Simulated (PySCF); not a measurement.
# One shape, several levels: singlet CH5GeO+

Aim: a comparison of 3 runs (HF/3-21G, CAM-B3LYP/cc-pVDZ, wB97M-V/cc-pVDZ) of singlet CH5GeO+. 

The calculation is run with PySCF 2.14.0.

1 further run of the same task is left out (set aside as unsound or not needed).

### 1 The system as given

The species is CH5GeO+ (8 atoms), meant as a singlet with charge +1. SMILES of the parent species: `[CH3][GeH][OH]`. The shape is that of a PBE0-D4/def2-TZVP optimisation. This is one conformer, not always the lowest. That shape belongs to the parent species and isn't relaxed for this state.

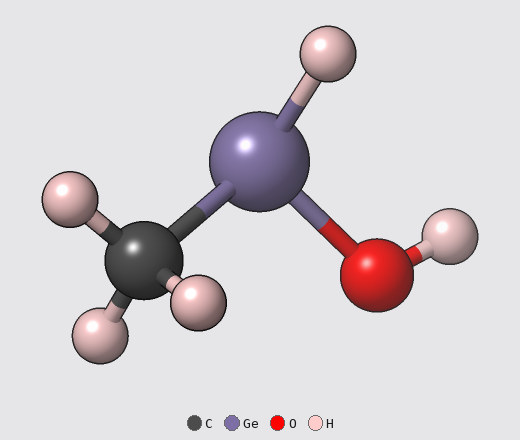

The structure, seen from a chosen angle (carbon dark grey, germanium purple, oxygen red, hydrogen pink).

### 2 The energy at HF/3-21G (run 1)

job.py

```python
from pyscf import gto, scf

mol = gto.M(
    atom=[
    ('C', (-0.669700, 0.837400, -0.542800)),
    ('Ge', (0.882200, -0.278900, -0.139000)),
    ('O', (0.160100, -1.768900, 0.546400)),
    ('H', (-0.349800, 1.807700, -0.923500)),
    ('H', (-1.247600, 0.978300, 0.373300)),
    ('H', (-1.296000, 0.347300, -1.287700)),
    ('H', (1.802100, 0.357700, 0.954000)),
    ('H', (0.810900, -2.337900, 0.963600)),
],
    verbose=4,
    charge=1,
    max_memory=1860,
    spin=0,
    basis='3-21g',
)

myscf = scf.RHF(mol)
myscf.conv_tol = 1e-10
myscf.kernel()
if not myscf.converged:
    myscf = myscf.newton().run(myscf.mo_coeff, myscf.mo_occ)

etot = myscf.e_tot
print('E = %.10f Eh' % etot)
```

The run is started by

```sh
$ OMP_NUM_THREADS=1 python job.py
```

Standard output:

```text
PySCF version 2.14.0

[... 66 lines left out ...]
converged SCF energy = -2180.06577126038
E = -2180.0657712604 Eh
```

Run time: 0.97 s. Hardware: 1 thread of Arm Neoverse V1, shared host; peak memory 0.1 GiB.

### 3 The energy at CAM-B3LYP/cc-pVDZ (run 2)

input.py

```python
from pyscf import gto, dft

molecule = gto.Mole()
molecule.atom = '''
C       -0.669700       0.837400      -0.542800
Ge       0.882200      -0.278900      -0.139000
O        0.160100      -1.768900       0.546400
H       -0.349800       1.807700      -0.923500
H       -1.247600       0.978300       0.373300
H       -1.296000       0.347300      -1.287700
H        1.802100       0.357700       0.954000
H        0.810900      -2.337900       0.963600
'''
molecule.max_memory = 1860
molecule.basis = 'cc-pvdz'
molecule.spin = 0
molecule.verbose = 4
molecule.charge = 1
molecule.build()

myscf = dft.RKS(molecule, xc='cam-b3lyp')
myscf.grids.level = 5
myscf.conv_tol = 1e-10
myscf.kernel()
if not myscf.converged:
    myscf = myscf.newton().run(myscf.mo_coeff, myscf.mo_occ)

e_tot = myscf.e_tot
print('E(%s) = %.9f' % ('CAM-B3LYP', e_tot))
```

The run is started by

```sh
$ OMP_NUM_THREADS=1 python input.py
```

Standard output:

```text
PySCF version 2.14.0

[... 80 lines left out ...]
converged SCF energy = -2193.06552977246
E(CAM-B3LYP) = -2193.065529772
```

It took 32 s on 1 thread of Arm Neoverse V1, shared host; peak memory 0.41 GiB.

### 4 The energy at wB97M-V/cc-pVDZ (run 3)

calc.py

```python
from pyscf import gto, dft

system = gto.M(
    atom='''
C     -1.265550     1.582457    -1.025743
Ge     1.667116    -0.527045    -0.262672
O      0.302545    -3.342737     1.032546
H     -0.661026     3.416058    -1.745162
H     -2.357622     1.848719     0.705435
H     -2.449085     0.656302    -2.433400
H      3.405475     0.675955     1.802799
H      1.532379    -4.417991     1.820940
''',
    max_memory=1860,
    unit='bohr',
    basis='cc-pvdz',
    verbose=3,
    charge=1,
)

mf = dft.RKS(system)
mf.xc = 'wb97m-v'
mf.nlcgrids.level = 1
mf.grids.level = 5
mf.conv_tol = 1e-10
mf.kernel()
if not mf.converged:
    mf = mf.newton().run(mf.mo_coeff, mf.mo_occ)

etot = mf.e_tot
print('Final energy', etot)
```

The run is started by

```sh
$ OMP_NUM_THREADS=1 python calc.py
```

Standard output:

```text
converged SCF energy = -2192.83064674876
Final energy -2192.830646748758
```

Wall time 95 s (1 thread of Arm Neoverse V1, shared host); peak memory 0.45 GiB.

### 5 Overview of the runs

```tsv
run	level	integration grid	nlc grid	energy (Eh)	HOMO energy (eV)	LUMO energy (eV)	HOMO–LUMO gap (eV)	wall time
1	HF/3-21G	–	–	-2180.065771	-18.07	-6.89	11.18	0.97 s
2	CAM-B3LYP/cc-pVDZ	5	–	-2193.065530	-16.42	-9.04	7.37	32 s
3	wB97M-V/cc-pVDZ	5	1	-2192.830647	-17.28	-7.99	9.28	95 s
```

### 6 Outcome

| quantity | value |
| --- | --- |
| run 3: total energy | -2192.83065 Eh |
| run 3: HOMO energy | -17.28 eV |
| run 3: LUMO energy | -7.99 eV |
| run 3: HOMO–LUMO gap | 9.28 eV |

In words: The HOMO–LUMO gap runs from 7.37 eV (CAM-B3LYP/cc-pVDZ) to 11.18 eV (HF/3-21G). The two ends differ in method and basis. Totals of different functionals can't be ranked against each other. All runs together took 2.1 min, the longest 95 s.
